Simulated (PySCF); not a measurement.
# UB2PLYP/cc-pVTZ run of CaCl (calcium monochloride)

Aim: the vertical doublet–quartet gap of CaCl (calcium monochloride) at UB2PLYP/cc-pVTZ, from 2 runs. The job is set up through a Python script.

Program for the calculation: PySCF 2.14.0.

11 further runs of the same task are left out: 7 that didn't finish, 4 set aside as unsound or not needed.

### Step 1. Starting point

The species is CaCl (2 atoms), meant as a doublet with charge 0. As SMILES, `[Cl][Ca]`. The shape is that of a PBE0-D4/def2-TZVP optimisation.

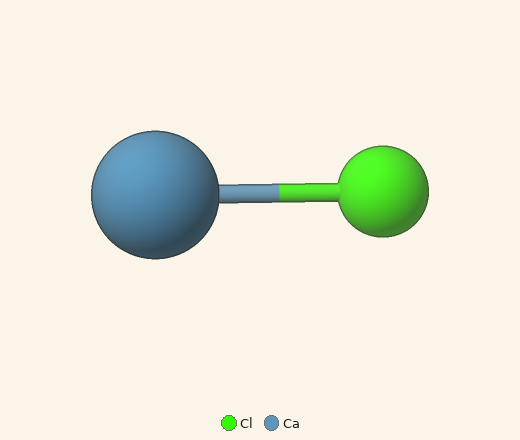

The structure, seen from a chosen angle (chlorine green, calcium blue).

### Step 2. A single-point energy at UB2PLYP/cc-pVTZ

start.xyz

```xyz
2

Cl     0.000000     0.000000    -0.032760
Ca     0.000000     0.000000     2.397140
```

input.py

```python
from pyscf import gto, dft, mp

molecule = gto.M(
    atom='start.xyz',
    charge=0,
    basis='cc-pvtz',
    spin=1,
    verbose=3,
    max_memory=1860,
)

mf = dft.UKS(molecule, xc='0.53*HF + 0.47*B88, 0.73*LYP')
mf.conv_tol = 1e-10
mf.grids.level = 5
mf.kernel()
if not mf.converged:
    mf = mf.newton().run(mf.mo_coeff, mf.mo_occ)

pt = mp.MP2(mf, frozen=10).run()
energy = mf.e_tot + 0.27 * pt.e_corr
print('PT2 part  %.8f' % (0.27 * pt.e_corr))
print('E(%s) = %.9f' % ('B2PLYP', energy))
```

Command:

```sh
$ OMP_NUM_THREADS=1 python input.py
```

Standard output:

```text
WARN: HOMO -0.141435938150868 >= LUMO -0.141435938150865

converged SCF energy = -1137.48117771908  <S^2> = 0.75022357  2S+1 = 2.0002236
E(UMP2) = -1137.92409680974  E_corr = -0.442919090654996
E(SCS-UMP2) = -1137.90424836944  E_corr = -0.423070650352837
PT2 part  -0.11958815
E(B2PLYP) = -1137.600765874
```

It took 14 s on 1 thread of Intel Xeon Platinum 8175M at 2.50GHz (Skylake/Cascade Lake), shared host; peak memory 0.37 GiB.

### Step 3. The quartet, same level

run.py

```python
from pyscf import gto, dft, mp

system = gto.M(
    atom='''
Cl       0.000000       0.000000      -0.032760
Ca       0.000000       0.000000       2.397140
''',
    spin=3,
    verbose=3,
    basis='cc-pvtz',
    max_memory=1860,
)

calc0 = dft.UKS(system, xc='0.53*HF + 0.47*B88, 0.73*LYP')
calc0.conv_tol = 1e-10
calc0.grids.level = 5
calc0.kernel()
if not calc0.converged:
    calc0 = calc0.newton().run(calc0.mo_coeff, calc0.mo_occ)

pt = mp.MP2(calc0, frozen=10).run()
energy = calc0.e_tot + 0.27 * pt.e_corr
print('PT2 part  %.8f' % (0.27 * pt.e_corr))
print('Final energy', energy)
```

Command:

```sh
$ OMP_NUM_THREADS=1 python run.py
```

Standard output:

```text
WARN: HOMO -0.00545694024904791 >= LUMO -0.426424188249771

WARN: HOMO -0.111151879868127 >= LUMO -0.313619799441337

WARN: HOMO -0.109064628574986 >= LUMO -0.264541765146578

WARN: HOMO -0.10812972771097 >= LUMO -0.256734088354902

WARN: HOMO -0.108180752495528 >= LUMO -0.255313001161705

WARN: HOMO -0.108163250706317 >= LUMO -0.254611712990977

WARN: HOMO -0.108248014546982 >= LUMO -0.253799465650168

WARN: HOMO -0.10837860480718 >= LUMO -0.253384439495117

WARN: HOMO -0.108764295692852 >= LUMO -0.252573130038138

WARN: HOMO -0.109523758650348 >= LUMO -0.251424703256611

WARN: HOMO -0.108577661930886 >= LUMO -0.251871829169747

WARN: HOMO -0.109022918613724 >= LUMO -0.251583492586592

WARN: HOMO -0.10840457208628 >= LUMO -0.252082809107571

WARN: HOMO -0.108780140348659 >= LUMO -0.251973959837297

WARN: HOMO -0.108682301424927 >= LUMO -0.252062356807969

WARN: HOMO -0.108707362553231 >= LUMO -0.252072517008589

WARN: HOMO -0.108731299267971 >= LUMO -0.252065966728517

WARN: HOMO -0.108732081781518 >= LUMO -0.252064544810883

WARN: HOMO -0.10873148190656 >= LUMO -0.252063686362403

WARN: HOMO -0.108731387224421 >= LUMO -0.252063864955604

converged SCF energy = -1137.25031462732  <S^2> = 3.7552843  2S+1 = 4.0026413
E(UMP2) = -1137.64530196484  E_corr = -0.394987337521788
E(SCS-UMP2) = -1137.62820829038  E_corr = -0.377893663054962
PT2 part  -0.10664658
Final energy -1137.3569612084525
```

Run time: 44 s. Hardware: 1 thread of Intel Xeon Platinum 8175M at 2.50GHz (Skylake/Cascade Lake), shared host; peak memory 0.37 GiB.

### Step 4. Outcome

At UB2PLYP/cc-pVTZ, 10 core orbitals frozen:

| quantity | value |
| --- | --- |
| doublet: total energy | -1137.60077 Eh |
| doublet: dipole moment (SCF part) | 4.04 D |
| doublet: HOMO energy (SCF part's orbitals) (highest over α and β) | -4.94 eV |
| doublet: LUMO energy (SCF part's orbitals) (lowest over α and β) | -1.51 eV |
| doublet: ⟨S²⟩ | 0.750 |
| quartet: total energy | -1137.35696 Eh |
| quartet: dipole moment (SCF part) | 3.18 D |
| quartet: HOMO energy (SCF part's orbitals) (highest over α and β) | -2.96 eV |
| quartet: ⟨S²⟩ | 3.755 |
| vertical energy of the quartet above the doublet | 6.634 eV |

**Reading.** At this shape the quartet lies 6.63 eV (153 kcal/mol) above the doublet.
